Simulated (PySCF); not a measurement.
**Single-point calculation, with input and output: ZrF**

- system: ZrF, multiplicity 2, SMILES [F][Zr]
- method: UKS LDA/def2-SVP (PySCF 2.14.0)

The geometry comes from this level: LDA/def2-SVP.

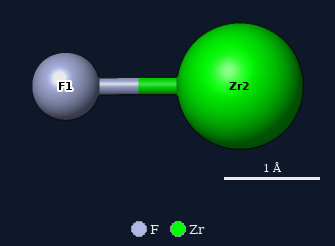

Figure 1. The structure (ball-and-stick view, seen on its broad side; atoms are numbered from 1 in the order of the input). Sticks mark near contacts.

Input file:
```python
import json, numpy as np
from pyscf import gto, scf, dft, mp, cc, lib
mol = gto.M(atom="""
F      0.000045     0.000001     0.230463
Zr    -0.000024    -0.000000     2.065794
""", basis='def2-SVP', ecp={'Zr': 'def2-SVP'}, charge=0, spin=1, verbose=3, max_memory=4000)
def mean_field(mol):
    mf = dft.UKS(mol, xc='lda,pw')
    mf.grids.level = 4
    mf.conv_tol = 1e-9; mf.chkfile = None; mf.max_cycle = 100
    return mf
last = {}
def solved(mol):
    mf = mean_field(mol); mf.kernel(last.get('dm'))
    if not mf.converged: mf = mf.newton().run(mf.mo_coeff, mf.mo_occ).undo_soscf()
    for _ in range(2 if mol.verbose or not last else 0):   # follow an internal instability downhill
        mo, _, stable, _ = mf.stability(return_status=True)
        if stable: break
        mf.kernel(mf.make_rdm1(mo, mf.mo_occ))
        if not mf.converged: mf = mf.newton().run(mf.mo_coeff, mf.mo_occ).undo_soscf()
    assert mf.converged
    last['dm'] = mf.make_rdm1()
    return mf
out = {}
def energy(mol, gradient=False):
    mf = out['mf'] = solved(mol)
    e = mf.e_tot
    out.update(e=e, ref=mf.e_tot)
    if not gradient: return e
    return e, mf.nuc_grad_method().kernel()
print('Total energy: %.8f Eh' % energy(mol))
mf = out.pop('mf')
out['s2'] = mf.spin_square()[0]
out['dipole'] = mf.dip_moment(unit='Debye').tolist()
h = mf.Hessian().kernel()
for i in range(mol.natm): h[i, i] -= h[i].sum(0)   # sum_rule: a rigid shift costs nothing (the analytic Hessian lacks the grid's response)
d = np.random.default_rng(1).normal(size=(mol.natm, 3)); d *= 0.01 / np.linalg.norm(d); x = mol.atom_coords()   # check against two gradients
dg = (energy(mol.set_geom_(x + d, 'bohr', inplace=False).set(verbose=0), True)[1] - energy(mol.set_geom_(x - d, 'bohr', inplace=False).set(verbose=0), True)[1]) / 2; dg -= dg.mean(0)
off = np.linalg.norm(np.einsum('ijab,jb->ia', h, d) - dg) / np.linalg.norm(dg); print('Hessian against finite differences: %.4f' % off); assert off < 0.04
energy(mol.set(verbose=0)); out.pop('mf')
from pyscf.hessian import thermo
w = thermo.harmonic_analysis(mol, h, imaginary_freq=False)['freq_wavenumber']
print('Vibrations: ' + ' '.join('%.2f' % v for v in w) + ' cm-1, zero-point energy %.6f eV' % (w[w > 0].sum() / 2 / 8065.544))
out['hessian'] = h.transpose(0, 2, 1, 3).reshape(3 * mol.natm, -1).tolist()
out['x'] = mol.atom_coords(unit='angstrom').tolist()
json.dump(out, open('result.json', 'w'))
```

Hardware: 2 threads of Intel Xeon @ 2.70GHz, 189 GiB of memory available, shared host.

Run as:
```bash
OMP_NUM_THREADS=2 python input.py
```

The program's output:
```
WARN: HOMO -0.477330619390729 >= LUMO -0.477330619390729
converged SCF energy = -146.012659128617  <S^2> = 0.76194773  2S+1 = 2.0119123
<class 'pyscf.dft.uks.UKS'> wavefunction has an internal instability
converged SCF energy = -146.012904843713  <S^2> = 0.92987574  2S+1 = 2.1724417
<class 'pyscf.dft.uks.UKS'> wavefunction is stable in the internal stability analysis
Total energy: -146.01290484 Eh
Dipole moment(X, Y, Z, Debye): -0.00011, -0.00015,  1.46821
Hessian against finite differences: 0.0060
Vibrations: 753.12 cm-1, zero-point energy 0.046688 eV
```

Results in brief:

```json
{"quantity": "outcome", "value": "converged"}
{"quantity": "total energy", "value": "−3973.2136 eV"}
{"quantity": "⟨S²⟩", "value": "0.930"}
{"quantity": "SCF solution under orbital rotations", "value": "stable"}
{"quantity": "wall time", "value": "25 s (CPU time 45 s)"}
{"quantity": "peak memory", "value": "0.52 GiB"}
```

⟨S²⟩ is 0.93 against 0.75 for a pure state: the solution is spin-contaminated.
